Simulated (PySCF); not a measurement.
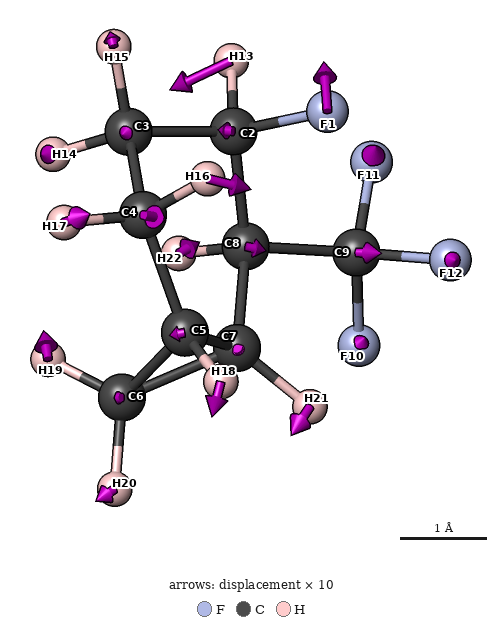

This is a relaxation of C$_{8}$H$_{10}$F$_{4}$. The starting structure is drawn; purple arrows show the displacements, 10 times their true length. The two geometries are superimposed by the best rigid fit.

Style: ball-and-stick. Shown from a free direction.

The start comes from GFN2-xTB. Its atoms were then displaced at random by about 0.01 Å.

All numbers below come from PBE0-D3(BJ)/def2-SVP geometry optimisation, gas phase in PySCF 2.14.0, density-fitted response routines. 

### What did the optimiser do to the structure, and how much energy did it gain?

H13 moves most after the best rigid fit: 0.083 Å. Largest moves by element: H 0.083 Å, F 0.072 Å, C 0.045 Å. Among the contacts that change: C3–C4 1.558 → 1.525 Å, C5–H18 1.062 → 1.094 Å, C4–H16 1.075 → 1.101 Å, C4–C5 1.536 → 1.511 Å. Among the angles between lasting bonds that change: H16–C4–H17 110.2° → 106.8°, C4–C3–H15 107.1° → 110.1°, C3–C4–C5 110.5° → 113.2°. The energy falls by 0.164 eV in 11 geometry steps.

Cost: the PBE0-D3(BJ)/def2-SVP geometry optimisation behind this (22 atoms in its input) took 6.5 min of wall time on one thread of Intel Xeon Platinum 8488C, with a peak memory of 0.95 GiB. The host was shared with other jobs.
